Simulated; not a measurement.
Run report: CH₅InO₂ (charge −1), single-point calculation

- system: CH₅InO₂, charge −1, multiplicity 2
- method: HF/def2-SVP, UHF, core potentials def2-SVP

The geometry was optimised with B3LYP/def2-SVP.

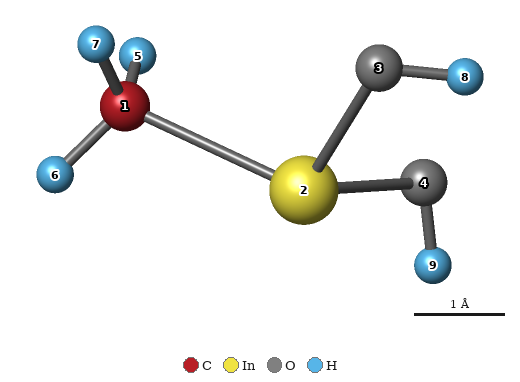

Figure 1. The structure (ball-and-stick view, seen at a tilt; atoms are numbered from 1 in the order of the input). Sticks mark near contacts. Bond lengths as drawn: C–H 1.10 Å, C–In 2.28 Å, H–O 0.97 Å and In–O 2.11 to 2.13 Å.

Results in brief

```csv
quantity,value
outcome,converged
total energy,−379.570181 hartree
basis functions,93
⟨S²⟩,0.758
SCF solution under orbital rotations,stable
hardware,"1 thread of Arm Neoverse V2, 112 GiB of memory available, shared host"
wall time,2.6 s
peak memory,0.2 GiB
```

Input
```yaml
crystal:
  periodic: [false, false, false]
  atoms:
    - symbol: C
      position_ang: [-0.022047, 0.913054, -1.359368]
    - symbol: In
      position_ang: [0.472210, 0.133343, 0.728328]
    - symbol: O
      position_ang: [1.398853, -1.729093, 0.381173]
    - symbol: O
      position_ang: [-1.317677, -0.401538, 1.745176]
    - symbol: H
      position_ang: [-1.068986, 0.646892, -1.586115]
    - symbol: H
      position_ang: [0.091988, 2.007702, -1.425026]
    - symbol: H
      position_ang: [0.641165, 0.434315, -2.099256]
    - symbol: H
      position_ang: [1.197473, -2.261722, 1.163947]
    - symbol: H
      position_ang: [-1.392879, 0.256947, 2.451141]
basis:
  gaussian:
    orbitals: def2-SVP
total_charge: -1
magnetization:
  spin_polarized: true
  initial_magnetization: 1
hamiltonian:
  xc: hf
```

Launch command:
```bash
dft run run.yaml --threads 1 --pin off --max-ram 3480MiB --events-out events.jsonl --progress --plain --runs-dir runs
```

The program's output
```
Functional definition: HF
  name "HF"
  exchange = exact_x
  correlation = 0
1005 factors; integrals over basis functions are off by at most 1.3e-3 eV
mean field evaluation 1: about -10325.0250 eV, gradient 2.5e1 eV
mean field evaluation 2: about -10325.1321 eV, gradient 2.5e1 eV
mean field evaluation 4: about -10328.4898 eV, gradient 2.8e0 eV
mean field evaluation 8: about -10328.6281 eV, gradient 2.6e-1 eV
mean field evaluation 16: about -10306.9588 eV, gradient 2.9e1 eV
mean field -10328.63079566 eV, -379.5701807432 hartree, gradient 3.3e-5 eV, S^2 0.758146; 1 other end points of the search recorded, 0 dependent functions left out
reference -10328.63079566 eV, -379.5701807432 hartree; 25, 24 occupied and 68, 69 virtual orbitals, 1005 factors
Total energy: -10328.63079566 eV, -379.5701807432 hartree
```
